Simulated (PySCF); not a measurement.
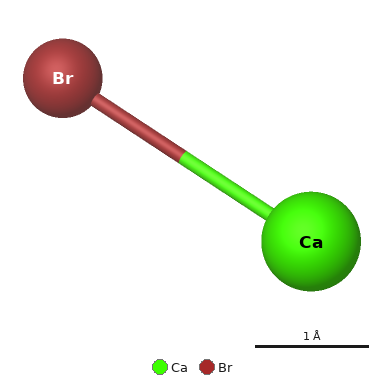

A diatomic species, drawn at its CCSD/STO-3G bond length. State: charge +1, singlet. Program: PySCF 2.14.0; non-relativistic.

Give the equilibrium distance and the harmonic wavenumber with CCSD/STO-3G; PBE0/STO-3G.

The species is CaBr⁺.

```tsv
level	r_e (Å)	ω_e (cm⁻¹)
CCSD/STO-3G	2.688	314
PBE0/STO-3G	2.648	338
```

The run warned: fragment energies failed.
